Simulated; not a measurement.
# Lu3NbF: a trial structure relaxed, part 2 of 3

The task: take a trial cell of Lu3NbF to zero force and stress.

DFT PBE, scalar-relativistic, plane waves, PAW. Earlier steps stand in the parts before.

## 3. Rough relaxation on the coarse mesh

Contents of input.yaml:

```yaml
crystal:
  lattice:
    - [4.72224722, 0.0, 0.0]
    - [0.0, 4.72224722, 0.0]
    - [0.0, 0.0, 4.46722918]
  atoms:
    - { symbol: Lu, position: [0.5, 0.0, 0.5] }
    - { symbol: Lu, position: [0.0, 0.5, 0.5] }
    - { symbol: Lu, position: [0.5, 0.5, 0.5] }
    - { symbol: Nb, position: [0.5, 0.5, 0.0] }
    - { symbol: F, position: [0.0, 0.0, 0.0] }
basis:
  ecutwfc: 420
kpoints:
  mp_grid: { grid: [4, 4, 4] }
hamiltonian:
  xc: pbe
scf:
  occupations: { method: gaussian, width: 0.1 }
  lower_state_search: "off"
output:
  forces: true
  stress: true
  eigenvalues: true
  populations: true
magnetization:
  spin_polarized: true
relax:
  adjacent_minimum: "off"
  f_tol: 0.04
  max_steps: 70
  cell: { stress_tol: 0.4 }
```

Launch:

```sh
dft run input.yaml --threads 1 --pin off --max-ram 2560MiB --backend cpu --events-out ev --progress --plain --runs-dir out
```

Log:

```text
Warning: RAYON_NUM_THREADS=1 ignored (pool sized by the plan → 1); use --threads N
Lu: projections on atomic orbitals take those of the free atom [Kr 4d10] 4f14 5s2 5p6 5d1 6s2, of charge +0.00 (hamiltonian.pseudopotentials.projection_atoms); the dataset's partial waves leave at most 5.1e-5 of an orbital's norm unspanned inside its sphere
Engine: dft, x86_64-unknown-linux-gnu
Pseudopotentials: kind: paw
Pseudopotential: Lu, paw, valence charge 25, recommended cutoff 420 eV (normal), Lu.paw
Pseudopotential: Nb, paw, valence charge 13, recommended cutoff 420 eV (normal), Nb.paw
Pseudopotential: F, paw, valence charge 7, recommended cutoff 420 eV (normal), F.paw
Functional definition: PBE
  parameter kappa = 0.804
  parameter beta = 0.06672455060314922
  exchange = pbe_x(kappa = kappa, mu = beta*pi^2/3)
  correlation = pbe_c(beta = beta)
Crystal: 5 atoms, lattice volume = 99.618 Å³
Basis set: ecut = 420 eV, 1943 PW (Γ), exchange–correlation on 64×64×60 points (8 copies of the dense FFT grid, shifted against one another)
Bands: 57, of which v1, the nominal top of the filled ones, is band 48 counted from 1 (47 counted from 0)
Symmetry: 16 space group operations
Space group: P4/mmm (ITA 123), of the structure as read, at distance tolerance 4.6e-5 Å
k-points: 18 of 64
Non-local potential: Lu, projectors of the file, l = 0: 3, l = 1: 2, l = 2: 2, l = 3: 3
Non-local potential: Nb, projectors of the file, l = 0: 3, l = 1: 2, l = 2: 2, l = 3: 1
Non-local potential: F, projectors of the file, l = 0: 2, l = 1: 2, l = 2: 1
PAW form: soft (Blöchl's): semilocal exchange-correlation on the pseudo side does not see the compensation charge
PAW one-centre angular grid: Lu, 590 points (default); XC on 64 Gauss nodes
PAW one-centre angular grid: Nb, 590 points (default); XC on 64 Gauss nodes
PAW one-centre angular grid: F, 110 points (default); XC on 64 Gauss nodes
Initial density: superposition of atomic densities (chi_scale 0.1, normalization cell, long waves kept (reshape's long-wave potential 0.09 eV rms))
Initial wavefunctions: pseudopotential atomic-orbital guess
Functional: x = pbe(κ = 0.804, μ = 0.2195149727645171), c = pbe(β = 0.06672455060314922)
SCF iter   1: F=—  HF=-49627.113521 eV  |F-HF|=—  |Δ(HF+E_count)|=         —  Δρ=2.53e-1 (↑2.53e-1 ↓2.53e-1)  dr2=4.70e2  dr2_m=0.00e0  M=0.000 μB ∫|m|=0.000 μB  β_m=0.30  ethr=3.10e-3  ⟨swp⟩=11.1  Hψ=5502  notcnv=0
preconditioner: auto → Kerker (q_TF=auto, 2.707 Å⁻¹)  [metal: Δε(μ)=0.057 eV  Ē_g=14.668 eV  σ=0.100 eV  W_gap=0.31  n_scr=30 (ndim 8)  ℏωp=33.5 eV  f_vac=0.000  D(μ)=5.04/eV (n_scr^D=48)]
spin=Collinear: Kerker preconditioning applied to the charge; magnetization (m = ρ↑ − ρ↓) channel mixes plain (no charge-response kernel on spin).
SCF iter   2: F=—  HF=-49557.746428 eV  |F-HF|=—  |Δ(HF+E_count)|=    6.94e1  Δρ=7.36e-2 (↑7.36e-2 ↓7.36e-2)  dr2=7.03e1  dr2_m=0.00e0  M=0.000 μB ∫|m|=0.000 μB  β_m=0.36  ethr=3.10e-3  ⟨swp⟩=8.9  Hψ=4946  notcnv=1  defer=63
SCF iter   3: F=—  HF=-49550.516370 eV  |F-HF|=—  |Δ(HF+E_count)|=    7.23e0  Δρ=6.49e-2 (↑6.49e-2 ↓6.49e-2)  dr2=1.95e1  dr2_m=0.00e0  M=0.000 μB ∫|m|=0.000 μB  β_m=0.63  ethr=3.10e-3  ⟨swp⟩=6.5  Hψ=3594  notcnv=0  defer=55
SCF iter   4: F=—  HF=-49548.174319 eV  |F-HF|=—  |Δ(HF+E_count)|=    2.34e0  Δρ=5.84e-2 (↑5.84e-2 ↓5.84e-2)  dr2=2.39e1  dr2_m=0.00e0  M=0.000 μB ∫|m|=0.000 μB  β_m=0.54  ethr=3.10e-3  ⟨swp⟩=7.1  Hψ=2743  notcnv=1  defer=61
SCF iter   5: F=—  HF=-49545.936162 eV  |F-HF|=—  |Δ(HF+E_count)|=    2.24e0  Δρ=1.47e-2 (↑1.47e-2 ↓1.47e-2)  dr2=1.52e0  dr2_m=0.00e0  M=0.000 μB ∫|m|=0.000 μB  β_m=0.58  ethr=3.10e-3  ⟨swp⟩=7.3  Hψ=2874  notcnv=0  defer=62
SCF iter   6: F=—  HF=-49545.748212 eV  |F-HF|=—  |Δ(HF+E_count)|=   1.88e-1  Δρ=1.84e-2 (↑1.84e-2 ↓1.84e-2)  dr2=1.08e0  dr2_m=0.00e0  M=0.000 μB ∫|m|=0.000 μB  β_m=0.79  ethr=1.60e-3  ⟨swp⟩=6.3  Hψ=2347  notcnv=0  defer=50
SCF iter   7: F=—  HF=-49540.651882 eV  |F-HF|=—  |Δ(HF+E_count)|=    5.10e0  Δρ=5.17e-2 (↑5.17e-2 ↓4.80e-2)  dr2=6.37e-1  dr2_m=2.11e0  M=6.852 μB ∫|m|=6.852 μB  ethr=1.13e-3  ⟨swp⟩=6.5  Hψ=2754  notcnv=0  defer=54
Mixer restart at iter 7: flushing history
SCF iter   8: F=—  HF=-49544.850364 eV  |F-HF|=—  |Δ(HF+E_count)|=         —  Δρ=2.85e-2 (↑2.76e-2 ↓2.85e-2)  dr2=4.36e-1  dr2_m=6.27e-1  M=3.069 μB ∫|m|=3.098 μB  β_m=0.79  ethr=6.70e-4  ⟨swp⟩=10.1  Hψ=7366  notcnv=0  defer=94
SCF iter   9: F=—  HF=-49546.125276 eV  |F-HF|=—  |Δ(HF+E_count)|=    1.27e0  Δρ=2.18e-2 (↑2.18e-2 ↓2.16e-2)  dr2=1.20e0  dr2_m=1.16e-1  M=2.285 μB ∫|m|=2.305 μB  β_m=0.59  ethr=4.59e-4  ⟨swp⟩=7.1  Hψ=8366  notcnv=0  defer=101
SCF iter  10: F=—  HF=-49545.521039 eV  |F-HF|=—  |Δ(HF+E_count)|=   6.04e-1  Δρ=1.31e-2 (↑1.22e-2 ↓1.31e-2)  dr2=2.56e-1  dr2_m=8.51e-2  M=2.345 μB ∫|m|=2.361 μB  β_m=0.56  ethr=4.59e-4  ⟨swp⟩=7.2  Hψ=8234  notcnv=0  defer=104
SCF iter  11: F=—  HF=-49545.537574 eV  |F-HF|=—  |Δ(HF+E_count)|=   1.65e-2  Δρ=5.48e-3 (↑5.29e-3 ↓5.48e-3)  dr2=4.72e-2  dr2_m=1.76e-2  M=2.066 μB ∫|m|=2.080 μB  β_m=0.48  ethr=2.69e-4  ⟨swp⟩=4.6  Hψ=5719  notcnv=0  defer=107
SCF iter  12: F=—  HF=-49545.538940 eV  |F-HF|=—  |Δ(HF+E_count)|=   1.37e-3  Δρ=3.01e-3 (↑2.98e-3 ↓3.01e-3)  dr2=1.99e-2  dr2_m=5.48e-3  M=1.796 μB ∫|m|=1.812 μB  β_m=0.54  ethr=4.97e-5  ⟨swp⟩=4.0  Hψ=6644  notcnv=0  defer=103
SCF iter  13: F=—  HF=-49545.550424 eV  |F-HF|=—  |Δ(HF+E_count)|=   1.15e-2  Δρ=1.95e-3 (↑1.78e-3 ↓1.95e-3)  dr2=7.06e-3  dr2_m=2.43e-3  M=1.589 μB ∫|m|=1.610 μB  β_m=0.77  ethr=2.10e-5  ⟨swp⟩=2.5  Hψ=3658  notcnv=0  defer=102
SCF iter  14: F=—  HF=-49545.561630 eV  |F-HF|=—  |Δ(HF+E_count)|=   1.12e-2  Δρ=1.15e-3 (↑1.15e-3 ↓8.96e-4)  dr2=3.66e-3  dr2_m=4.45e-4  M=1.293 μB ∫|m|=1.346 μB  β_m=0.89  ethr=7.43e-6  ⟨swp⟩=3.3  Hψ=4874  notcnv=0  defer=102
SCF iter  15: F=—  HF=-49545.563412 eV  |F-HF|=—  |Δ(HF+E_count)|=   1.78e-3  Δρ=1.25e-3 (↑1.15e-3 ↓1.25e-3)  dr2=3.74e-3  dr2_m=2.04e-4  M=1.226 μB ∫|m|=1.289 μB  β_m=0.79  ethr=3.85e-6  ⟨swp⟩=3.1  Hψ=3806  notcnv=0  defer=100
SCF iter  16: F=—  HF=-49545.563612 eV  |F-HF|=—  |Δ(HF+E_count)|=   2.00e-4  Δρ=4.56e-4 (↑4.56e-4 ↓3.42e-4)  dr2=4.03e-4  dr2_m=7.88e-5  M=1.164 μB ∫|m|=1.242 μB  β_m=0.74  ethr=3.85e-6  ⟨swp⟩=3.8  Hψ=3794  notcnv=0  defer=95
SCF iter  17: F=—  HF=-49545.563900 eV  |F-HF|=—  |Δ(HF+E_count)|=   2.88e-4  Δρ=2.28e-4 (↑2.25e-4 ↓2.28e-4)  dr2=8.55e-5  dr2_m=2.81e-5  M=1.103 μB ∫|m|=1.205 μB  β_m=0.87  ethr=4.24e-7  ⟨swp⟩=3.7  Hψ=5584  notcnv=0  defer=94
SCF iter  18: F=—  HF=-49545.564060 eV  |F-HF|=—  |Δ(HF+E_count)|=   1.59e-4  Δρ=1.35e-4 (↑1.35e-4 ↓9.76e-5)  dr2=4.93e-5  dr2_m=4.85e-6  M=1.101 μB ∫|m|=1.202 μB  β_m=0.85  ethr=9.00e-8  ⟨swp⟩=3.6  Hψ=5203  notcnv=0  defer=94
SCF iter  19: F=—  HF=-49545.564054 eV  |F-HF|=—  |Δ(HF+E_count)|=   5.65e-6  Δρ=4.97e-5 (↑4.58e-5 ↓4.97e-5)  dr2=4.79e-6  dr2_m=1.29e-6  M=1.104 μB ∫|m|=1.202 μB  β_m=0.76  ethr=5.19e-8  ⟨swp⟩=3.4  Hψ=4760  notcnv=0  defer=94
SCF iter  20: F=—  HF=-49545.564057 eV  |F-HF|=—  |Δ(HF+E_count)|=   3.09e-6  Δρ=3.09e-5 (↑2.72e-5 ↓3.09e-5)  dr2=4.56e-6  dr2_m=8.38e-8  M=1.098 μB ∫|m|=1.199 μB  β_m=0.71  ethr=5.04e-9  ⟨swp⟩=4.0  Hψ=6321  notcnv=0  defer=94
SCF iter  21: F=—  HF=-49545.564057 eV  |F-HF|=—  |Δ(HF+E_count)|=   6.05e-8  Δρ=1.51e-5 (↑1.51e-5 ↓1.36e-5)  dr2=7.78e-7  dr2_m=5.49e-8  M=1.097 μB ∫|m|=1.199 μB  β_m=0.68  ethr=4.80e-9  ⟨swp⟩=3.4  Hψ=4063  notcnv=0  defer=94
SCF iter  22: F=—  HF=-49545.564057 eV  |F-HF|=—  |Δ(HF+E_count)|=   3.52e-8  Δρ=8.72e-6 (↑8.12e-6 ↓8.72e-6)  dr2=2.78e-7  dr2_m=2.55e-8  M=1.097 μB ∫|m|=1.199 μB  β_m=0.63  ethr=8.19e-10  ⟨swp⟩=3.8  Hψ=5342  notcnv=0  defer=94
iter 23 did not close the SCF: its close was put off for a magnetic moment that had not settled (scf_convergence_deferred on its scf_iter line)
SCF iter  23: F=-49545.564057 eV  HF=-49545.564057 eV  |F-HF|=1.23e-8  |Δ(HF+E_count)|=   2.92e-8  Δρ=5.51e-6 (↑5.26e-6 ↓5.51e-6)  dr2=7.91e-8  dr2_m=1.30e-8  M=1.097 μB ∫|m|=1.198 μB  β_m=0.81  ethr=1.05e-10  ⟨swp⟩=31.8  Hψ=29656  notcnv=0
iter 24 did not close the SCF: its close was put off until two iterations running show no level that it waits for move by more than its bar (scf_convergence_deferred on its scf_iter line)
SCF iter  24: F=-49545.564057 eV  HF=-49545.564057 eV  |F-HF|=8.67e-9  |Δ(HF+E_count)|=   2.32e-8  Δρ=1.68e-6 (↑1.59e-6 ↓1.68e-6)  dr2=1.44e-8  dr2_m=5.74e-10  M=1.097 μB ∫|m|=1.199 μB  β_m=0.85  ethr=8.33e-11  ⟨swp⟩=7.6  Hψ=13367  notcnv=0
SCF iter  25: F=-49545.564057 eV  HF=-49545.564057 eV  |F-HF|=5.53e-10  |Δ(HF+E_count)|=  8.73e-10  Δρ=1.09e-6 (↑1.09e-6 ↓6.50e-7)  dr2=1.72e-9  dr2_m=1.61e-10  M=1.097 μB ∫|m|=1.199 μB  ethr=1.52e-11  ⟨swp⟩=5.3  Hψ=11113  notcnv=0
SCF 1 converged in 25 iterations: F = -49545.564057 eV  dr2 = 1.72e-9
relax step   1: F+E_penalty+E_count = -49545.56405714 eV  Δ(F+E_penalty+E_count) = +0.000e0 eV  max|allowed force component| = 1.300e-28 eV/Å  Δτ_max = 0.0000 Å  P = +33.759 GPa  Ω = 99.618 Å³  (25 SCF iters, dr2 threshold 1.00e-7 eV, accepted)
[... from here on, the SCF cycles and remarks between the steps are left out ...]
relax step   2: F+E_penalty+E_count = -49547.80636307 eV  Δ(F+E_penalty+E_count) = -2.242e0 eV  max|allowed force component| = 6.642e-29 eV/Å  Δτ_max = 0.0000 Å  P = +18.127 GPa  Ω = 113.747 Å³  energy of the carried Pulay correction = -1.672e-2 eV  (16 SCF iters, dr2 threshold 5.00e-7 eV, accepted)
relax step   3: F+E_penalty+E_count = -49548.98340561 eV  Δ(F+E_penalty+E_count) = -1.177e0 eV  max|allowed force component| = 6.406e-29 eV/Å  Δτ_max = 0.0000 Å  P = +8.364 GPa  Ω = 127.969 Å³  energy of the carried Pulay correction = -3.150e-2 eV  (16 SCF iters, dr2 threshold 5.00e-7 eV, accepted)
relax step   4: F+E_penalty+E_count = -49549.45496448 eV  Δ(F+E_penalty+E_count) = -4.716e-1 eV  max|allowed force component| = 1.988e-29 eV/Å  Δτ_max = 0.0000 Å  P = +1.861 GPa  Ω = 141.747 Å³  energy of the carried Pulay correction = -4.425e-2 eV  (16 SCF iters, dr2 threshold 5.00e-7 eV, accepted)
relax step   5: F+E_penalty+E_count = -49549.48967836 eV  Δ(F+E_penalty+E_count) = -3.471e-2 eV  max|allowed force component| = 2.104e-28 eV/Å  Δτ_max = 0.0000 Å  P = -0.056 GPa  Ω = 146.555 Å³  energy of the carried Pulay correction = -4.840e-2 eV  (13 SCF iters, dr2 threshold 5.00e-7 eV, accepted)
relax step   6: F+E_penalty+E_count = -49549.49023739 eV  Δ(F+E_penalty+E_count) = -5.590e-4 eV  max|allowed force component| = 2.051e-29 eV/Å  Δτ_max = 0.0000 Å  P = -0.060 GPa  Ω = 146.594 Å³  energy of the carried Pulay correction = -4.844e-2 eV  (9 SCF iters, dr2 threshold 4.34e-7 eV, accepted)
relax step   7: F+E_penalty+E_count = -49549.85641589 eV  Δ(F+E_penalty+E_count) = -3.662e-1 eV  max|allowed force component| = 2.540e-29 eV/Å  Δτ_max = 0.0000 Å  P = +2.837 GPa  Ω = 146.594 Å³  stress off target by 3.43e0 GPa  SCF on the basis re-selected at this cell (its energy is not comparable with the rows above)  (13 SCF iters)
relax step   8: F+E_penalty+E_count = -49549.95890446 eV  Δ(F+E_penalty+E_count) = -1.025e-1 eV  max|allowed force component| = 4.749e-29 eV/Å  Δτ_max = 0.0000 Å  P = +1.106 GPa  Ω = 154.459 Å³  energy of the carried Pulay correction = -6.960e-3 eV  (15 SCF iters, dr2 threshold 5.00e-7 eV, accepted)
relax step   9: F+E_penalty+E_count = -49549.96867965 eV  Δ(F+E_penalty+E_count) = -9.775e-3 eV  max|allowed force component| = 5.143e-29 eV/Å  Δτ_max = 0.0000 Å  P = -0.346 GPa  Ω = 162.502 Å³  energy of the carried Pulay correction = -1.741e-2 eV  (17 SCF iters, dr2 threshold 5.00e-7 eV, accepted)
relax step  10: F+E_penalty+E_count = -49549.97450845 eV  Δ(F+E_penalty+E_count) = -5.829e-3 eV  max|allowed force component| = 4.402e-29 eV/Å  Δτ_max = 0.0000 Å  P = -0.023 GPa  Ω = 160.503 Å³  energy of the carried Pulay correction = -1.444e-2 eV  (13 SCF iters, dr2 threshold 4.80e-7 eV, accepted)
relax step  11: F+E_penalty+E_count = -49549.99121633 eV  Δ(F+E_penalty+E_count) = -1.671e-2 eV  max|allowed force component| = 3.345e-29 eV/Å  Δτ_max = 0.0000 Å  P = +0.015 GPa  Ω = 160.503 Å³  stress off target by 3.08e-2 GPa  SCF on the basis re-selected at this cell (its energy is not comparable with the rows above)  (9 SCF iters)
basis re-selected at this cell: Δ(F+E_penalty+E_count) = -1.671e-2 eV, ΔP = +0.038 GPa vs the last step (what re-selecting the basis moved, of the pressure what is left beyond the Pulay correction that the steps carried, after the strain that the cell walked since its last selection, with what the two solves' SCF thresholds leave and, on support functions, any second-order correction that the steps lacked; it is no measure of the basis error at this ecutwfc). This SCF's stress stands 3.08e-2 GPa from its target on what of the cell is left free (relax.cell.stress_tol is 4.00e-1 GPa) and its largest allowed force component is 3.34e-29 eV/Å (relax.f_tol is 4.00e-2 eV/Å): within both
SCF converged after 9 iterations
Magnetization: 1.3870 μB (48.1935 up, 46.8065 down)
Absolute magnetization: 1.6280 μB (∫|ρ↑−ρ↓|, with the PAW one-centre terms)
Spin contamination: 0.0762 ħ² per cell (⟨S²⟩ above its minimum at these occupations)
Per-site moments (μB) at R_I (Å): [(0.001674041271659442, 1.1830715159260832), (0.0016740412716583673, 1.1830715159260832), (0.023716050943148943, 1.0061051824978107), (0.6354956493315493, 1.0061051824978107), (0.023594740434452022, 1.5530311812853579)]
Free energy (F): -49549.991216 eV
Harris-Foulkes:  -49549.991216 eV  (|F-HF|=2.04e-10)
Internal energy: -49549.967275 eV  (E = F + TS)
E sigma→0 (E₀):  -49549.979246 eV
Entropy (-TS):   -0.023941 eV (-4.788 meV/atom)
Fermi energy:    8.346845 eV
--- Per-component energies (eV) ---
  E_band       = -620.990067
  E_kinetic    = 1854.375914
  E_local      = -26838.823734  (includes V_loc(G=0)·N_el)
  E_nonlocal   = 1927.831653
  E_hartree    = 11319.950998
  E_xc         = -905.472359
  E_vxc        = -1084.141462  (∫ρ·V_xc dr)
  E_paw        = -25398.149732  (= ΣΔE_a)
  E_vpaw       = 879.865611  (= ΣTr[D̂ρ^β])
  E_aug_tail   = 0.002136  (compensation charges beyond the density's cutoff)
  E_ewald      = -11509.682150
  E_smearing   = -0.023941  (= −TS)
  E_closure    = -0.000000  (closes the sum)
  Σ components = -49549.991216   (vs F -49549.991216, Δ=0.00e0)
--- Forces (eV/Å), atoms counted from 1 ---
  atom   1  Lu     0.00000000     0.00000000     0.00000000
  atom   2  Lu     0.00000000     0.00000000     0.00000000
  atom   3  Lu     0.00000000     0.00000000     0.00000000
  atom   4  Nb     0.00000000     0.00000000     0.00000000
  atom   5  F     -0.00000000    -0.00000000     0.00000000
  max |Σ_I F_I| component: 1.59e-28 eV/Å
--- Stress (GPa, compression-positive) ---
        0.030843       0.000000       0.000000
        0.000000       0.030843       0.000000
        0.000000       0.000000      -0.015365
  P = ⅓ Tr σ = 0.0154 GPa (0.154 kbar)
--- Band table (eV; the first three rows and the last of 36) ---
  k-point 0 ↑: bands = ["-48.8365", "-48.8327", "-46.8755", "-46.3330", "-23.2149", "-22.8324", "-22.8324", "-19.6092", "-19.6092", "-19.4936", "-19.4936", "-19.4821", "-19.4731", "-17.1945", "-17.1945", "-16.8979", "-12.2176", "2.4339", "2.4351", "2.4351", "2.4397", "2.4511", "2.4511", "2.4600", "2.4600", "2.4605", "2.4655", "2.4678", "2.4725", "2.4725", "2.4806", "3.9449", "4.3044", "4.3182", "4.3182", "4.3603", "4.3881", "4.3881", "4.3901", "6.0955", "6.0955", "6.0995", "6.1862", "6.1862", "6.5365", "6.5922", "7.0389", "8.2157", "8.8609", "8.9176", "9.6197", "10.1849", "10.1849", "10.9488", "11.1890", "11.1890", "11.8468"]
[... 3 lines left out ...]
--- Relaxed structure (9 steps of the walk, 9 accepted, 2 SCFs on fresh bases) ---
  F+E_penalty+E_count = -49549.99121633 eV   max|allowed force component| = 3.345e-29 eV/Å   (the final SCF, on the basis selected at the relaxed cell)
  cell:  # Å, volume = 160.5031 Å³
    - [5.7361043196416155, 1.079046111044254e-33, 0.0]
    - [1.079046111044254e-33, 5.7361043196416155, 0.0]
    - [0.0, 0.0, 4.8780857333227186]
  atoms:
    - { symbol: Lu, position: [0.5, -4.458280738471573e-37, 0.5] }
    - { symbol: Lu, position: [-7.990677880810061e-36, 0.5, 0.5] }
    - { symbol: Lu, position: [0.5, 0.5, 0.5] }
    - { symbol: Nb, position: [0.5, 0.5, 0.0] }
    - { symbol: F, position: [-8.060377412176458e-36, -1.6765226562594294e-37, 0.0] }
--- Löwdin populations: 5 sites ---
  site symbol       q [e]    m [muB]
     0     Lu     24.3498     0.0366
     1     Lu     24.3498     0.0366
     2     Lu     25.6699     0.0264
     3     Nb     12.8311     1.2479
     4      F      7.6085     0.0185
  spilling = 0.002010 (of n_electrons = 95.000000)
```

It took 11 min on 1 thread of Intel Xeon at 2.50GHz (Skylake/Cascade Lake), shared host; peak memory 0.63 GiB.

Step by step:

| step | E - E(step 1) (eV/cell) | largest force component (eV/Å) | pressure (GPa) | volume (Å³) |
| --- | --- | --- | --- | --- |
| 1 | 0.0000 | 0.0000 | 33.76 | 99.62 |
| 2 | -2.2423 | 0.0000 | 18.13 | 113.75 |
| 3 | -3.4193 | 0.0000 | 8.36 | 127.97 |
| 4 | -3.8909 | 0.0000 | 1.86 | 141.75 |
| 5 | -3.9256 | 0.0000 | -0.06 | 146.55 |
| 6 | -3.9262 | 0.0000 | -0.06 | 146.59 |
| 7 | -4.2924 | 0.0000 | 2.84 | 146.59 |
| 8 | -4.3948 | 0.0000 | 1.11 | 154.46 |
| 9 | -4.4046 | 0.0000 | -0.35 | 162.50 |
| 10 | -4.4105 | 0.0000 | -0.02 | 160.50 |
| 11 | -4.4272 | 0.0000 | 0.02 | 160.50 |

Step 1 is the start. Steps 7, 11 each repeat the geometry before them on a plane-wave basis chosen anew, so the energy can jump there without any move.

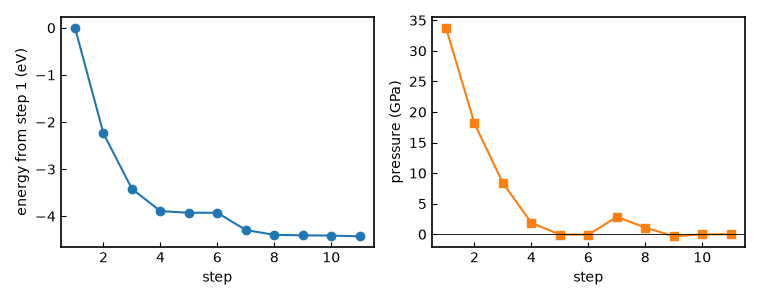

Energy and pressure along the relaxation.

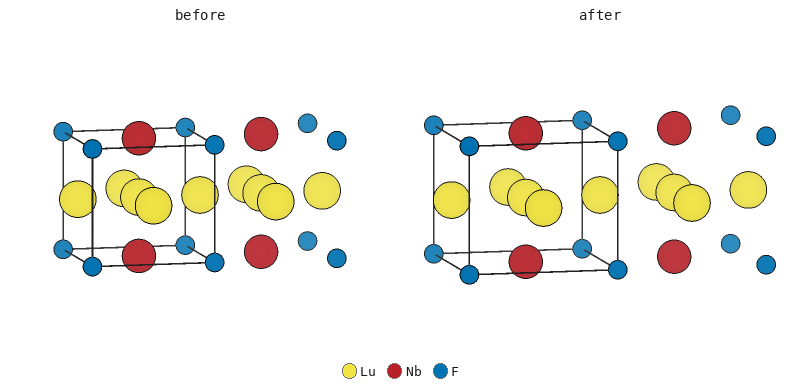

The structure before (left) and after (right) the relaxation, drawn at the same scale.

|  | before | after | change |
| --- | --- | --- | --- |
| a (Å) | 4.722 | 5.736 | +21.5 % |
| b (Å) | 4.722 | 5.736 | +21.5 % |
| c (Å) | 4.467 | 4.878 | +9.2 % |
| volume (Å³/atom) | 19.92 | 32.10 | +61.1 % |
| shortest distance (Å) | 2.234 | 2.439 | +9.2 % |
| space group (0.01 Å) | P4/mmm | P4/mmm | same |

The run keeps the 16 symmetry operations of the start, so it could not have lowered the symmetry.

By site:

```tsv
atom	moment in the atom's sphere (μB)	Löwdin electrons
Lu1	0.00	24.35
Lu2	0.00	24.35
Lu3	0.02	25.67
Nb4	0.64	12.83
F5	0.02	7.61
```

The Löwdin counts miss 0.19 of the 95 electrons, which the atomic orbitals do not span, so they are no charges.

[end of part 2 of 3]
